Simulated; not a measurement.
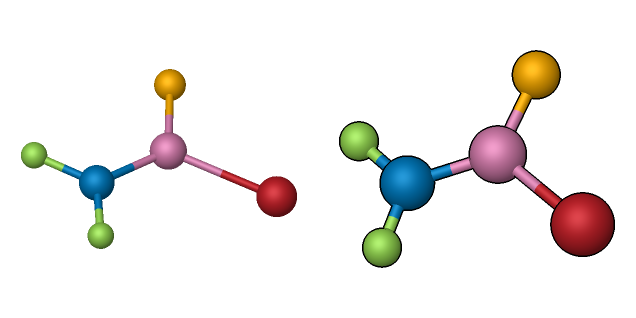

Both panels show the same species. Colours: carbon blue, boron pink, fluorine orange, chlorine red, hydrogen green.

The species has charge −1 and is a spin singlet. The computed structure is the end point of a PBE0-D4/def2-TZVPD optimisation. No frequency run is at hand to confirm it as a minimum.

Describe the molecule.

It has 6 atoms: 1 carbon, 2 hydrogen, 1 boron, 1 chlorine and 1 fluorine (CH₂BClF⁻). As SMILES it reads `[CH2-]B(F)Cl`. It has no ring. This geometry has Cs symmetry. All atoms lie on one plane. Coordination: 1 C trigonal planar; 1 B trigonal planar.

The PBE0-D4/def2-TZVPD relaxation behind this (6 atoms in its input) took 23 s on 2 threads of Intel Xeon 6975P-C. The host was shared with other jobs. The program was a development build.
